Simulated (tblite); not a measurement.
# Geometry relaxation of C2H6B2BrF

- system: C2H6B2BrF, SMILES CBCB(F)Br
- method: GFN2-xTB geometry optimisation, gas phase (tblite 0.8.0)

It belongs to a series of runs on one base structure; here: H on B replaced by CH3.

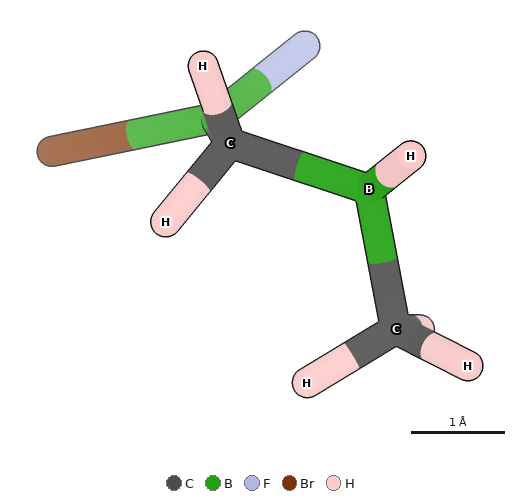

The starting structure (stick view, seen at a tilt). Bond lengths as drawn: B–Br 2.00 Å, B–C 1.57 to 1.61 Å, B–F 1.46 Å, B–H 1.21 Å and C–H 1.09 to 1.12 Å.

Summary:

| quantity | value |
| --- | --- |
| outcome | converged |
| total energy | −508.7924 eV |
| hardware | 1 CPU thread, shared host |
| peak memory | 0.18 GiB |

The input:
```
{"job": {"kind": "relax", "xc": "GFN2-xTB", "basis": "xTB"}, "charge": 0, "multiplicity": 1}
C     -1.605500    -0.028300    -0.615200
B     -0.703600    -0.507100     0.591400
C      0.689700     0.276700     0.746100
B      1.707000    -0.262600    -0.322200
F      1.928000    -1.686300    -0.548900
Br     3.034400     0.994500    -1.121000
H     -2.667600    -0.185800    -0.353400
H     -1.259300    -0.576100    -1.488400
H     -1.393200     1.051000    -0.812100
H     -1.291300    -0.693800     1.628600
H      1.054800     0.263400     1.780600
H      0.507700     1.353800     0.488500
```

The first line tells a small driver script what to run in tblite; the rest is the geometry in Å.

Launched with:
```bash
OMP_NUM_THREADS=1 python <driver script> task.json out
```

Log:
```
step      E/eV     max force
  0    -507.67758    3.470
  1    -508.09267    2.212
  2    -508.29802    4.598
  3    -508.46344    0.714
  4    -508.50919    0.447
  5    -508.53893    0.369
  6    -508.55790    0.361
  7    -508.58575    0.306
  8    -508.59806    0.269
  9    -508.60838    0.260
 10    -508.61867    0.298
 11    -508.63173    0.350
 12    -508.64203    0.265
 13    -508.64876    0.202
 14    -508.65382    0.203
 15    -508.65932    0.199
 16    -508.66461    0.189
 17    -508.66821    0.132
 18    -508.67038    0.116
 19    -508.67227    0.122
 20    -508.67422    0.124
 21    -508.67623    0.118
 22    -508.67804    0.114
 23    -508.67969    0.114
 24    -508.68163    0.128
 25    -508.68395    0.133
 26    -508.68602    0.137
 27    -508.68745    0.122
 28    -508.68847    0.080
 29    -508.68931    0.092
 30    -508.69015    0.084
 31    -508.69104    0.078
 32    -508.69207    0.103
 33    -508.69347    0.138
 34    -508.69553    0.154
 35    -508.69840    0.159
 36    -508.70182    0.168
 37    -508.70511    0.167
 38    -508.70776    0.121
 39    -508.70940    0.148
 40    -508.71039    0.138
 41    -508.71148    0.087
 42    -508.71295    0.076
 43    -508.71415    0.102
 44    -508.71573    0.107
 45    -508.71726    0.103
 46    -508.71909    0.132
 47    -508.72162    0.176
 48    -508.72538    0.193
 49    -508.72995    0.205
 50    -508.73431    0.162
 51    -508.73823    0.166
 52    -508.73678    0.463
 53    -508.74466    0.180
 54    -508.74813    0.155
 55    -508.76131    0.185
 56    -508.76737    0.340
 57    -508.77283    0.178
 58    -508.77711    0.172
 59    -508.77959    0.121
 60    -508.78162    0.167
 61    -508.78391    0.120
 62    -508.78527    0.097
 63    -508.78612    0.086
 64    -508.78693    0.095
 65    -508.78836    0.091
 66    -508.78958    0.093
 67    -508.79042    0.064
 68    -508.79081    0.062
 69    -508.79111    0.041
 70    -508.79135    0.039
 71    -508.79149    0.031
 72    -508.79161    0.034
 73    -508.79173    0.033
 74    -508.79186    0.036
 75    -508.79197    0.032
 76    -508.79206    0.026
 77    -508.79216    0.024
 78    -508.79225    0.020
 79    -508.79230    0.019
 80    -508.79232    0.019
 81    -508.79234    0.015
 82    -508.79237    0.012
 83    -508.79240    0.012
 84    -508.79242    0.010
```

Trajectory as extended XYZ (Å, eV, eV/Å), 9 of the 85 frames kept, from step=0 to step=84:
```
12
Properties=species:S:1:pos:R:3:forces:R:3 step=0 energy=-507.67758
C    -1.6055   -0.0283   -0.6152    0.3640   0.0470   0.4680
B    -0.7036   -0.5071    0.5914   -0.9190   2.0540   1.5760
C     0.6897    0.2767    0.7461   -0.0270   0.0000  -0.8650
B     1.7070   -0.2626   -0.3222    1.8400  -1.9000  -0.0680
F     1.9280   -1.6863   -0.5489   -0.5300   3.4130   0.3360
Br    3.0344    0.9945   -1.1210   -0.9940  -1.1760   0.3200
H    -2.6676   -0.1858   -0.3534    0.5890   0.1370  -0.8240
H    -1.2593   -0.5761   -1.4884   -0.6180   0.0570  -0.3080
H    -1.3932    1.0510   -0.8121   -0.4660  -0.8960   0.0150
H    -1.2913   -0.6938    1.6286    0.5380  -0.7690  -0.6280
H     1.0548    0.2634    1.7806    0.0770  -0.1650  -0.3900
H     0.5077    1.3538    0.4885    0.1460  -0.8020   0.3700
12
Properties=species:S:1:pos:R:3:forces:R:3 step=10 energy=-508.61867
C    -1.6266   -0.0103   -0.6008    0.0280  -0.0460   0.0570
B    -0.7817   -0.3188    0.6953    0.1800   0.2170  -0.0970
C     0.6910    0.2929    0.7504    0.1260  -0.0600  -0.1280
B     1.7777   -0.2649   -0.2585   -0.0380   0.1740  -0.0150
F     1.9297   -1.5393   -0.5454   -0.0850  -0.0590   0.1030
Br    3.0075    0.8785   -1.1461   -0.1130  -0.0930   0.0640
H    -2.6917   -0.1968   -0.4895    0.0050   0.0490   0.0130
H    -1.3031   -0.5958   -1.4655    0.0750  -0.0030   0.1510
H    -1.4834    1.0320   -0.8913   -0.1170  -0.0630  -0.0470
H    -1.2343   -0.8480    1.6394    0.0400  -0.0940  -0.1440
H     1.1267    0.2069    1.7585   -0.1570   0.0400  -0.1870
H     0.5893    1.3629    0.5276    0.0570  -0.0610   0.2290
12
Properties=species:S:1:pos:R:3:forces:R:3 step=21 energy=-508.67623
C    -1.6418    0.0254   -0.5993    0.0310  -0.0340   0.0070
B    -0.7620   -0.2587    0.6645    0.0550   0.0090   0.0570
C     0.7032    0.3500    0.7545   -0.0130  -0.0130   0.0220
B     1.7527   -0.2389   -0.2595   -0.0590  -0.0590   0.0840
F     1.8654   -1.5373   -0.4675   -0.0250   0.0260   0.0120
Br    2.9922    0.8286   -1.1850    0.0350   0.0300  -0.0950
H    -2.6928   -0.2149   -0.4700   -0.0260   0.0490  -0.0120
H    -1.2660   -0.6296   -1.3871   -0.0330  -0.0170  -0.0900
H    -1.5600    1.0384   -0.9880   -0.0030  -0.0120   0.0040
H    -1.1565   -0.9464    1.5289    0.0280  -0.0250  -0.0540
H     1.1076    0.1462    1.7530   -0.0140   0.1080  -0.0160
H     0.6591    1.4364    0.6295    0.0220  -0.0640   0.0820
12
Properties=species:S:1:pos:R:3:forces:R:3 step=32 energy=-508.69207
C    -1.6235    0.0251   -0.6179    0.0180   0.0190   0.0190
B    -0.7228   -0.2691    0.6357   -0.0990  -0.0150   0.0240
C     0.7163    0.3887    0.7986   -0.0830  -0.0300   0.0090
B     1.7384   -0.2305   -0.2220   -0.0020   0.0080  -0.0420
F     1.8133   -1.5333   -0.4152    0.0170  -0.0210   0.0570
Br    2.9315    0.7857   -1.2625    0.0100   0.0420  -0.0390
H    -2.6781   -0.1863   -0.4481    0.0540   0.0470   0.0010
H    -1.3102   -0.6449   -1.4239    0.0090   0.0430   0.0390
H    -1.5363    1.0373   -1.0096    0.0220  -0.0340  -0.0130
H    -1.0957   -1.0330    1.4433    0.0480  -0.0330  -0.0220
H     1.0912    0.1848    1.8055   -0.0060   0.0080   0.0150
H     0.6771    1.4747    0.6900    0.0120  -0.0320  -0.0480
12
Properties=species:S:1:pos:R:3:forces:R:3 step=42 energy=-508.71295
C    -1.5937    0.0576   -0.6119    0.0040   0.0170   0.0100
B    -0.7031   -0.3169    0.6230   -0.0410   0.0130  -0.0350
C     0.6932    0.4058    0.8269   -0.0190  -0.0110  -0.0090
B     1.7078   -0.2405   -0.1842    0.0680   0.0210  -0.0120
F     1.8433   -1.5481   -0.2869    0.0630  -0.0090   0.0420
Br    2.7727    0.7668   -1.3678   -0.0200  -0.0200  -0.0190
H    -2.6623   -0.0608   -0.4419    0.0490   0.0020  -0.0020
H    -1.3348   -0.6443   -1.4099   -0.0520   0.0130   0.0100
H    -1.4156    1.0555   -1.0083   -0.0310  -0.0120  -0.0050
H    -0.9903   -1.2056    1.3286   -0.0440  -0.0090  -0.0130
H     1.0434    0.2481    1.8483    0.0420  -0.0210   0.0130
H     0.6406    1.4817    0.6580   -0.0190   0.0150   0.0180
12
Properties=species:S:1:pos:R:3:forces:R:3 step=52 energy=-508.73678
C    -1.5920    0.1274   -0.6241   -0.0440  -0.0990   0.0010
B    -0.6774   -0.3644    0.5516   -0.1510  -0.0060  -0.0570
C     0.6895    0.3794    0.8540   -0.0210   0.0010  -0.0700
B     1.7494   -0.2395   -0.1213    0.3240  -0.2130  -0.0690
F     2.1694   -1.4875    0.0653   -0.0690   0.4340  -0.1470
Br    2.5175    0.6802   -1.5951   -0.1760  -0.2080   0.2280
H    -2.6562    0.1129   -0.3703    0.2010   0.1270  -0.0130
H    -1.4954   -0.6258   -1.4135    0.0060   0.1360  -0.0580
H    -1.3306    1.0990   -1.0467   -0.1230  -0.1580   0.0350
H    -0.9771   -1.3482    1.1055    0.0790  -0.0390   0.1390
H     1.0442    0.2189    1.8734   -0.1620  -0.0890   0.0380
H     0.5599    1.4469    0.6951    0.1370   0.1150  -0.0270
12
Properties=species:S:1:pos:R:3:forces:R:3 step=63 energy=-508.78612
C    -1.6006    0.1465   -0.6550    0.0060  -0.0360  -0.0040
B    -0.6700   -0.4001    0.4806    0.0300   0.0130   0.0370
C     0.6865    0.3412    0.8550    0.0260   0.0170   0.0390
B     1.8181   -0.2354   -0.0639   -0.0310   0.0070  -0.0130
F     2.4491   -1.3506    0.2475    0.0200   0.0310  -0.0350
Br    2.3071    0.5571   -1.7026   -0.0080  -0.0520   0.0380
H    -2.6284    0.2293   -0.3034    0.0010   0.0440  -0.0100
H    -1.6443   -0.5686   -1.4789    0.0210   0.0030   0.0190
H    -1.3019    1.1055   -1.0739   -0.0260  -0.0330   0.0220
H    -0.9386   -1.3878    1.0557   -0.0150   0.0270  -0.0800
H     0.9322    0.1437    1.8990    0.0070  -0.0120   0.0120
H     0.5921    1.4185    0.7139   -0.0300  -0.0100  -0.0250
12
Properties=species:S:1:pos:R:3:forces:R:3 step=74 energy=-508.79186
C    -1.5927    0.1640   -0.6616    0.0170  -0.0070   0.0100
B    -0.6556   -0.4156    0.4514    0.0040  -0.0100   0.0170
C     0.6812    0.3332    0.8778   -0.0060   0.0030  -0.0080
B     1.8242   -0.2300   -0.0337    0.0060  -0.0290  -0.0210
F     2.5526   -1.2691    0.3248   -0.0130   0.0270   0.0080
Br    2.1860    0.4580   -1.7476    0.0090   0.0010  -0.0080
H    -2.6012    0.3039   -0.2721    0.0100   0.0070  -0.0100
H    -1.6997   -0.5525   -1.4767   -0.0070  -0.0060   0.0010
H    -1.2675    1.1064   -1.0944    0.0010   0.0130   0.0000
H    -0.9093   -1.4445    0.9519   -0.0020  -0.0030   0.0070
H     0.9099    0.1376    1.9260   -0.0090  -0.0110  -0.0110
H     0.5734    1.4079    0.7282   -0.0090   0.0140   0.0150
12
Properties=species:S:1:pos:R:3:forces:R:3 step=84 energy=-508.79242
C    -1.5902    0.1667   -0.6625    0.0000  -0.0010   0.0030
B    -0.6573   -0.4227    0.4483   -0.0010  -0.0020   0.0070
C     0.6773    0.3275    0.8765    0.0000   0.0000   0.0000
B     1.8256   -0.2260   -0.0350    0.0020  -0.0040  -0.0020
F     2.5784   -1.2399    0.3430    0.0000  -0.0010   0.0010
Br    2.1718    0.4369   -1.7617   -0.0020   0.0060  -0.0030
H    -2.5943    0.3239   -0.2684   -0.0010   0.0010   0.0000
H    -1.7143   -0.5481   -1.4766    0.0000   0.0000   0.0000
H    -1.2538    1.1056   -1.0954    0.0040  -0.0040  -0.0080
H    -0.9124   -1.4524    0.9468   -0.0020   0.0030  -0.0020
H     0.9078    0.1249    1.9227   -0.0010  -0.0020   0.0020
H     0.5627    1.4029    0.7361    0.0000   0.0020   0.0020
```

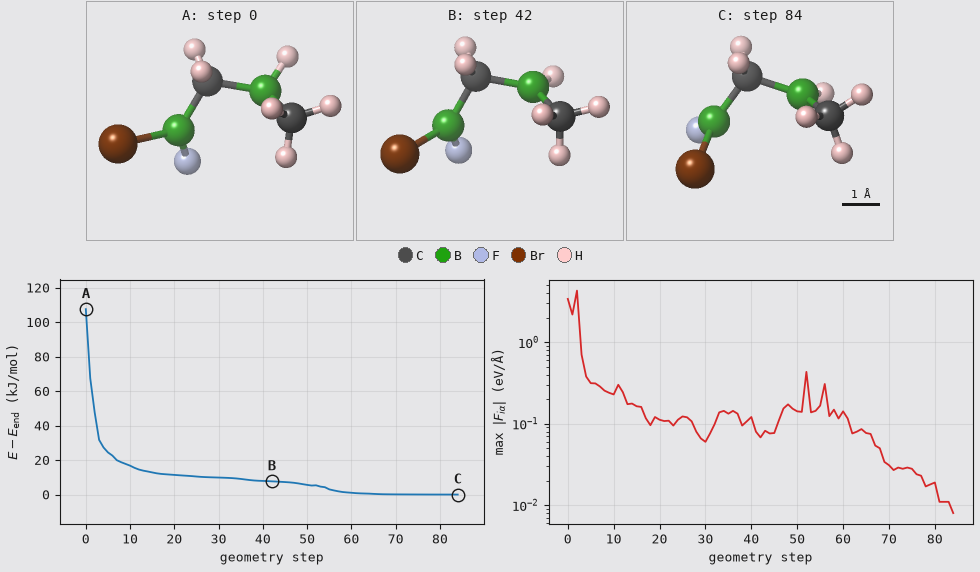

Frames of the relaxation (ball-and-stick view, seen at a tilt) above the curves, on which the letters mark them (steps are counted from 0).

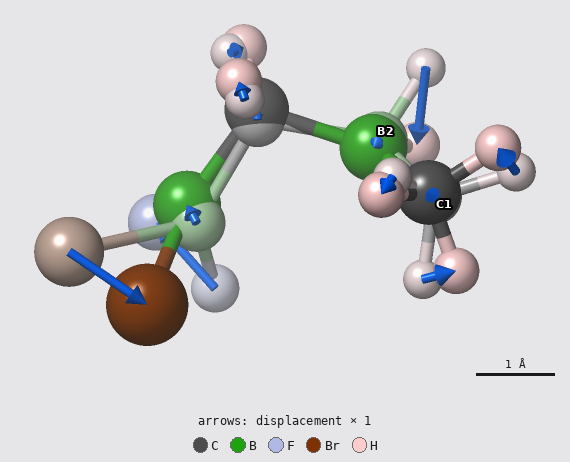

Start (faint) and end (solid) with the displacements as blue arrows, at true length (ball-and-stick view, seen at a tilt). The two geometries are laid on each other by the best rigid fit. The energy falls by 107.6 kJ/mol in 84 geometry steps. The largest force component goes from 3.4 to 0.008 eV/Å. The largest move after the best rigid fit is that of Br6, 1.22 Å. Largest moves by element: Br 1.22 Å, F 1.16 Å, H 1.10 Å, B 0.30 Å, C 0.21 Å. Among the contacts that change: B4–F5 1.458 → 1.318 Å, B4–Br6 1.995 → 1.882 Å, B2–H10 1.207 → 1.172 Å, C1–H9 1.117 → 1.087 Å. Among the angles that change: H7–C1–H8 115.1° → 105.0°, B2–C1–H9 108.6° → 115.0°, C1–B2–C3 114.9° → 120.9°. (Atoms are counted from 1 in the order of the input.)

Timing: the GFN2-xTB geometry optimisation behind this (12 atoms in its input) took 0.48 s on one thread of Arm Neoverse V1. The machine was shared, so the time is rough.
